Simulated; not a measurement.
# 1T-CaI₂ monolayer: how its atoms lie

1T-CaI₂ monolayer; a = 4.441 Å in the plane. The picture shows the structure after relaxing cell and atoms with PBE with D3(BJ) dispersion.

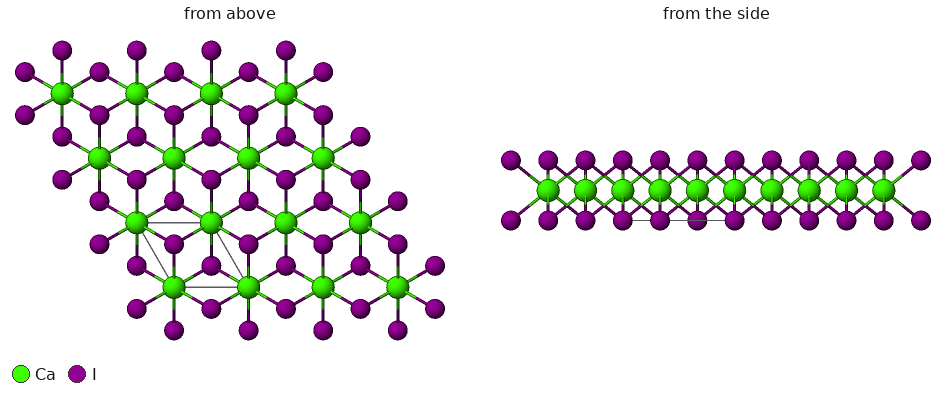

From bottom to top the planes hold I, Ca, I, and the layer measures 3.58 Å from the lowest to the highest nuclei. Each Ca has six I neighbours, 3.13 Å away, at the corners of a regular octahedron. Seen from above, the upper and lower neighbours of Ca show at different places, turned by about 60°, which tells the octahedron from a prism.

The run (cell relaxation, PBE-D3(BJ), CaI2, 3 atoms, k-mesh 12×12×1, cutoff 420 eV) took 3.4 min on 2 threads of Intel Xeon at 2.50GHz (Skylake/Cascade Lake), shared host.
